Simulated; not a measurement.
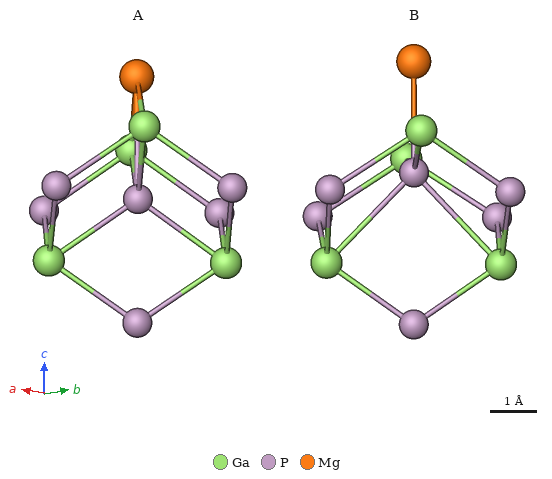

Two geometries of a defect cell of composition Ga32P32Mg (cell charge +2), drawn at one scale. One is the start of a relaxation, the other its converged end. A ball-and-stick model of the atoms within 4.2 Å of the atom that moves most (axes of the cell of the calculation (origin shifted)), seen from a free direction.

Method: DFT, PBEsol, PAW, plane waves. (plane-wave cutoff 420 eV; k-point mesh 1 × 1 × 1; mesh shifted by (0.25, 0.25, 0.25); no spin polarisation; atoms relaxed in a fixed cell; force threshold 0.03 eV/Å; at most 80 steps)

Which of the two is the end point?

Answer. Structure B is the relaxed one. The atoms of the start lie slightly off their symmetric places, so part of the fall in energy undoes that. The atom that moves furthest is a P atom (0.59 Å along +c). Largest moves by element: P 0.59 Å, Ga 0.43 Å, Mg 0.33 Å. The cell doesn't change. Near-neighbour distances that change, for instance: P–P 2.747 → 3.377 Å, Ga–Mg 2.341 → 2.916 Å, Ga–P 2.392 → 2.787 Å, Mg–P 2.720 → 2.458 Å. Bond angles that change, for instance: Ga–P–Ga 109.3° → 149.6°, Ga–P–Ga 109.0° → 87.0°, Ga–P–Mg 124.7° → 136.2°. After 6 geometry steps the energy has fallen by 3.108 eV per cell of the calculation. The largest force component goes from 2.7 to 0.023 eV/Å.

Limits of the set-up: the cell is charged, on a uniform background, and energies carry no finite-size correction.

The PBEsol relaxation behind this (65 atoms in its input) took 5.8 s on one NVIDIA GB200 GPU, with 8 threads of Arm Neoverse V2. Command: `dft run in.yaml --threads 8 --pin off --max-ram 118750MiB --runs-dir r --events-out ev --progress --plain --backend cuda --devices 0, --max-vram 170GiB`. The host was shared, so the time is rough. The program was a development build.
